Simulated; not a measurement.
# Nudged elastic band, with input and output: GeNH$_{3}$Cl$_{4}$ (part 2 of 2)

GeNH$_{3}$Cl$_{4}$; RHF/def2-SVP. It belongs to a series of runs on one base structure; here: band between the two ends.

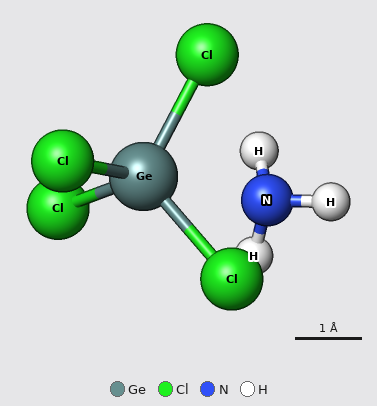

**Figure 1.** The structure as given in the input (ball-and-stick view, seen at a tilt). Sticks mark near contacts.

The last band as extended XYZ, continued:
```
9
Properties=species:S:1:pos:R:3:forces:R:3 image=3 energy=-107997.57869
Ge   -0.1810    0.1134    0.1020    0.0640   0.0141   0.0928
Cl    0.4366    0.4648    2.2330    0.0981  -0.1195  -0.1024
Cl    1.7775   -0.6526   -0.4301    0.1007   0.0703  -0.0959
Cl   -0.4894    2.1173   -0.5961   -0.0236  -0.0033   0.0172
Cl   -1.2073   -1.0840   -1.4737    0.0368  -0.0571   0.1087
N    -2.0506   -0.1905    1.0801   -0.0341   0.0230   0.0410
H    -2.1898   -1.1807    1.2201   -0.0658   0.0277  -0.0035
H    -2.8225    0.1517    0.5296   -0.0317   0.0036  -0.0664
H    -2.0282    0.2605    1.9807   -0.1443   0.0412   0.0086
9
Properties=species:S:1:pos:R:3:forces:R:3 image=4 energy=-107996.76866
Ge   -0.4799    0.0594   -0.2997    0.0003   0.0018   0.0033
Cl   -0.0056    1.0977    2.6703    0.0000   0.0000  -0.0008
Cl    1.3093   -0.9850    0.0511    0.0009  -0.0011  -0.0001
Cl   -0.4088    2.1088   -0.7583    0.0002   0.0004  -0.0008
Cl   -1.4106   -0.8994   -1.9867   -0.0007  -0.0002  -0.0013
N    -1.7973   -0.3205    1.0377   -0.0039   0.0006  -0.0036
H    -1.9244   -1.3118    1.1905   -0.0002  -0.0002   0.0003
H    -2.6957    0.0934    0.8283   -0.0006  -0.0024  -0.0010
H    -1.3416    0.1574    1.9123    0.0039   0.0012   0.0040
9
Properties=species:S:1:pos:R:3:forces:R:3 image=5 energy=-107997.24829
Ge   -0.5695   -0.0120   -0.3747   -0.2573  -0.1792  -0.2054
Cl   -0.1246    0.9960    2.8574   -0.2240  -0.0381   0.3149
Cl    1.2456   -1.0151    0.0763   -0.1028   0.0577  -0.0093
Cl   -0.3230    2.0747   -0.6741   -0.0156  -0.1121   0.0315
Cl   -1.3521   -0.8476   -2.1757    0.0509  -0.0619  -0.3610
N    -1.8369   -0.3433    0.9049   -0.0413  -0.0789  -0.2413
H    -1.9948   -1.3189    1.0946   -0.0375  -0.0434  -0.0855
H    -2.7168    0.1205    0.7518   -0.0398  -0.0379  -0.0873
H    -1.0828    0.3458    2.1851    0.6674   0.4937   0.6434
9
Properties=species:S:1:pos:R:3:forces:R:3 image=6 energy=-107997.58879
Ge   -0.6147   -0.0632   -0.4887   -0.0302  -0.0254  -0.0517
Cl   -0.1647    1.0240    3.2363    0.0019   0.0328   0.1375
Cl    1.1809   -1.0585    0.0609   -0.0256  -0.0093  -0.0232
Cl   -0.3092    2.0327   -0.6653   -0.0190  -0.0223  -0.0204
Cl   -1.2415   -0.8134   -2.3915    0.0199  -0.0089  -0.0796
N    -1.8585   -0.3616    0.7891   -0.0015  -0.0104  -0.0344
H    -2.0370   -1.3283    1.0019   -0.0039  -0.0051  -0.0156
H    -2.7290    0.1277    0.6684   -0.0036  -0.0056  -0.0179
H    -0.9811    0.4406    2.4345    0.0621   0.0542   0.1053
9
Properties=species:S:1:pos:R:3:forces:R:3 image=7 energy=-107997.63645
Ge   -0.6034   -0.0665   -0.5948    0.0013   0.0036  -0.0124
Cl   -0.4154    0.9971    3.6410   -0.0080   0.0009   0.0137
Cl    1.2168   -1.0366   -0.0759    0.0004  -0.0011  -0.0069
Cl   -0.3242    2.0339   -0.7797   -0.0013  -0.0028  -0.0053
Cl   -1.2382   -0.8188   -2.4962   -0.0020  -0.0013  -0.0034
N    -1.7924   -0.3654    0.7274    0.0107  -0.0051   0.0145
H    -1.9299   -1.3297    0.9771   -0.0056   0.0005   0.0009
H    -2.6815    0.0945    0.6326    0.0010   0.0034  -0.0093
H    -0.9866    0.4915    2.6140    0.0035   0.0018   0.0082
9
Properties=species:S:1:pos:R:3:forces:R:3 image=8 energy=-107997.64017
Ge   -0.5766   -0.0648   -0.6625   -0.0010  -0.0010   0.0071
Cl   -0.6768    0.8200    3.8845   -0.0081  -0.0081  -0.0279
Cl    1.2942   -0.9360   -0.1455   -0.0049  -0.0035  -0.0035
Cl   -0.3680    2.0255   -1.0020   -0.0030  -0.0017  -0.0019
Cl   -1.2475   -0.9766   -2.4796    0.0025   0.0030   0.0033
N    -1.7158   -0.2915    0.7168    0.0150   0.0123   0.0003
H    -1.9040   -1.2435    0.9796    0.0000  -0.0141  -0.0023
H    -2.5779    0.2222    0.6547   -0.0081   0.0030  -0.0041
H    -0.9824    0.4446    2.6996    0.0076   0.0100   0.0291
```

This output came from the following input.

Input:
```yaml
crystal:
  periodic: [false, false, false]
  atoms:
    - { symbol: Ge, position_ang: [0.443014, 0.02252, -0.088659] }
    - { symbol: Cl, position_ang: [0.701603, 0.133114, 2.018453] }
    - { symbol: Cl, position_ang: [2.411782, 0.053675, -0.929422] }
    - { symbol: Cl, position_ang: [-0.561639, 1.720334, -0.880396] }
    - { symbol: Cl, position_ang: [-0.432909, -1.811883, -0.710434] }
    - { symbol: "N", position_ang: [-2.573681, -0.025264, 1.199447] }
    - { symbol: H, position_ang: [-3.267998, -0.263949, 0.511855] }
    - { symbol: H, position_ang: [-2.828092, 0.869838, 1.581421] }
    - { symbol: H, position_ang: [-2.646879, -0.698384, 1.943334] }
basis:
  gaussian: { orbitals: def2-SVP }
hamiltonian:
  xc: hf
neb:
  order_check: false
  images: 7
  f_tol: 0.03
  max_iterations: 60
  final_atoms:
    - { symbol: Ge, position_ang: [-0.57658746, -0.06476186, -0.66248902] }
    - { symbol: Cl, position_ang: [-0.6767998, 0.82004248, 3.88445041] }
    - { symbol: Cl, position_ang: [1.29424175, -0.93599985, -0.14549218] }
    - { symbol: Cl, position_ang: [-0.36803426, 2.02550013, -1.0019988] }
    - { symbol: Cl, position_ang: [-1.24746809, -0.97660846, -2.47961556] }
    - { symbol: "N", position_ang: [-1.71579759, -0.29149619, 0.71682831] }
    - { symbol: H, position_ang: [-1.9039811, -1.24354982, 0.97961464] }
    - { symbol: H, position_ang: [-2.57794327, 0.2222306, 0.65473737] }
    - { symbol: H, position_ang: [-0.98242917, 0.44464397, 2.69956383] }
  initial_path:
    images:
      - { positions_ang: [[0.443014, 0.02252, -0.088659], [0.701603, 0.133114, 2.018453], [2.411782, 0.053675, -0.929422], [-0.561639, 1.720334, -0.880396], [-0.432909, -1.811883, -0.710434], [-2.573681, -0.025264, 1.199447], [-3.267998, -0.263949, 0.511855], [-2.828092, 0.869838, 1.581421], [-2.646879, -0.698384, 1.943334]] }
      - { positions_ang: [[0.3327087, 0.01641569, -0.06564524], [0.52440467, 0.09760108, 2.15718243], [2.33329952, 0.03850662, -0.87921616], [-0.6799946, 1.74404304, -0.8439364], [-0.58652173, -1.81086107, -0.71895693], [-2.45474031, -0.01811471, 1.07282972], [-3.15556618, -0.34795622, 0.43451685], [-2.71719949, 0.80466663, 1.56460171], [-2.35118958, -0.52430005, 1.92422302]] }
      - { positions_ang: [[0.2224034, 0.01031138, -0.04263148], [0.34720634, 0.06208816, 2.29591185], [2.25481704, 0.02333824, -0.82901032], [-0.7983502, 1.76775207, -0.80747681], [-0.74013446, -1.80983914, -0.72747986], [-2.33579962, -0.01096543, 0.94621245], [-3.04313436, -0.43196343, 0.3571787], [-2.60630698, 0.73949526, 1.54778242], [-2.05550017, -0.3502161, 1.90511205]] }
      - { positions_ang: [[0.1120981, 0.00420707, -0.01961772], [0.17000802, 0.02657523, 2.43464128], [2.17633456, 0.00816986, -0.77880448], [-0.91670581, 1.79146111, -0.77101721], [-0.89374719, -1.8088172, -0.73600279], [-2.21685892, -0.00381614, 0.81959517], [-2.93070254, -0.51597065, 0.27984055], [-2.49541446, 0.67432388, 1.53096313], [-1.75981075, -0.17613216, 1.88600107]] }
      - { positions_ang: [[0.0017928, -0.00189724, 0.00339604], [-0.00719031, -0.00893769, 2.5733707], [2.09785208, -0.00699853, -0.72859864], [-1.03506141, 1.81517014, -0.73455761], [-1.04735992, -1.80779527, -0.74452573], [-2.09791823, 0.00333314, 0.6929779], [-2.81827073, -0.59997787, 0.20250241], [-2.38452195, 0.60915251, 1.51414384], [-1.46412133, -0.00204821, 1.86689009]] }
      - { positions_ang: [[-0.14280227, -0.01761339, -0.16307522], [-0.17459268, 0.19830735, 2.90114063], [1.89694949, -0.23924886, -0.58282202], [-0.86830462, 1.86775264, -0.80141791], [-1.09738696, -1.59999857, -1.17829819], [-2.00238807, -0.07037419, 0.6989405], [-2.58969832, -0.76087086, 0.39678046], [-2.43287728, 0.51242203, 1.29929222], [-1.34369829, 0.10962484, 2.07505853]] }
      - { positions_ang: [[-0.28739733, -0.03332955, -0.32954649], [-0.34199506, 0.40555239, 3.22891056], [1.69604691, -0.47149919, -0.43704541], [-0.70154783, 1.92033514, -0.86827821], [-1.147414, -1.39220187, -1.61207065], [-1.90685791, -0.14408152, 0.70490311], [-2.36112591, -0.92176384, 0.59105852], [-2.48123261, 0.41569156, 1.08444061], [-1.22327525, 0.22129788, 2.28322696]] }
      - { positions_ang: [[-0.4319924, -0.0490457, -0.49601775], [-0.50939743, 0.61279743, 3.55668048], [1.49514433, -0.70374952, -0.29126879], [-0.53479105, 1.97291764, -0.93513851], [-1.19744105, -1.18440516, -2.04584311], [-1.81132775, -0.21778886, 0.71086571], [-2.1325535, -1.08265683, 0.78533658], [-2.52958794, 0.31896108, 0.86958899], [-1.10285221, 0.33297093, 2.4913954]] }
      - { positions_ang: [[-0.57658746, -0.06476186, -0.66248902], [-0.6767998, 0.82004248, 3.88445041], [1.29424175, -0.93599985, -0.14549218], [-0.36803426, 2.02550013, -1.0019988], [-1.24746809, -0.97660846, -2.47961556], [-1.71579759, -0.29149619, 0.71682831], [-1.9039811, -1.24354982, 0.97961464], [-2.57794327, 0.2222306, 0.65473737], [-0.98242917, 0.44464397, 2.69956383]] }
```

Launch command:
```bash
dft run input.yaml --threads 4 --pin off --max-ram 5120MiB --backend cpu --events-out ev --progress --plain --runs-dir out
```

Results in brief:

| quantity | value |
| --- | --- |
| outcome | converged |
| highest image above the start | 1.295 eV |
| highest image above the end | 0.872 eV |
| hardware | 4 threads of Arm Neoverse V1, 24 GiB of memory available, shared host |
| wall time | 9.6 min (CPU time 34 min) |
| peak memory | 0.39 GiB |

Remarks:

Whether the highest image is a saddle point, and of what order, was not checked.
